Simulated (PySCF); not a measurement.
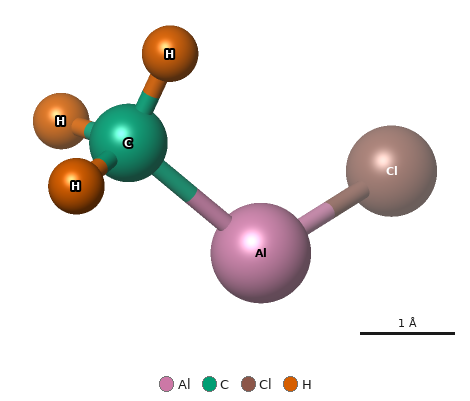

The input geometry (ball-and-stick view, seen at an oblique angle). Sticks mark near contacts.

**EPR calculation of CH3AlCl**

CH3AlCl, multiplicity 2, SMILES [CH3][Al][Cl], computed with UKS B3LYP, pcH-1 on Al C Cl H, non-relativistic, mean-field spin-orbit, GIAO (PySCF 2.14.0).

Input file:
```
{"job": {"kind": "epr", "basis": "pcH-1"}, "charge": 0, "multiplicity": 2}
Al    -0.088182     0.533189    -0.081519
C      1.701044    -0.105151    -0.593913
Cl    -0.395703     2.640150    -0.049684
H      2.039634     0.423181    -1.500760
H      2.410190     0.130619     0.218379
H      1.730128    -1.189629    -0.775790
```

The first line tells a small driver script what to run in PySCF; the rest is the geometry in Å.

Launched with:
```bash
OMP_NUM_THREADS=1 python <driver script> task.json out
```

The program's output:
```
UKS, coarse grid
  cycle   1  E = -742.53813939  |g| = 3.48e-01
  cycle   2  E = -742.48808352  |g| = 4.55e-01
  cycle   3  E = -742.60247966  |g| = 2.77e-02
  cycle   4  E = -742.60274039  |g| = 1.33e-02
  cycle   5  E = -742.60282589  |g| = 5.32e-03
  cycle   6  E = -742.60284105  |g| = 9.64e-04
  cycle   7  E = -742.60284087  |g| = 2.95e-04
UKS, final grid
  cycle   1  E = -742.60284175  |g| = 3.15e-04
  cycle   2  E = -742.60284172  |g| = 4.13e-04
  cycle   3  E = -742.60284181  |g| = 3.80e-05
  cycle   4  E = -742.60284181  |g| = 1.21e-05
internal stability: stable
E = -742.60284181 Eh   <S^2> = 0.7520 (exact 0.7500)
g shifts (ppm)      1          2          3
  rmc          -136       -136       -136
  gc             39         19         78
  oz_so       -9836       -769       2111
  total       -9933       -886       2052
hyperfine (MHz)  atom isotope    a_iso     a_fc   dipolar eigenvalues
    0  27Al     967.25     968.23    -52.79    -49.00    101.79
    1   13C     133.36     133.38    -15.18    -14.28     29.45
    2  35Cl      32.71      32.54    -17.70    -16.14     33.84
    3    1H      10.97      10.96     -7.22     -1.26      8.48
    4    1H       1.20       1.19     -7.29     -1.52      8.81
    5    1H     -10.27     -10.25     -7.81     -2.76     10.57
```

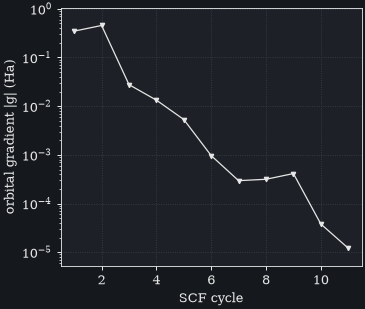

Convergence of the self-consistent field: orbital gradient |g| against the SCF cycle. All cycles printed in the log are drawn one after another.

Results in brief:

- outcome: converged
- total energy: −742.602842 hartree
- ⟨S²⟩: 0.752
- isotropic g: 1.9994
- hardware: 1 CPU thread, shared host
- wall time: 26 s
- peak memory: 0.45 GiB

Hardware used: one thread of Arm Neoverse V1. The machine was shared with other jobs.
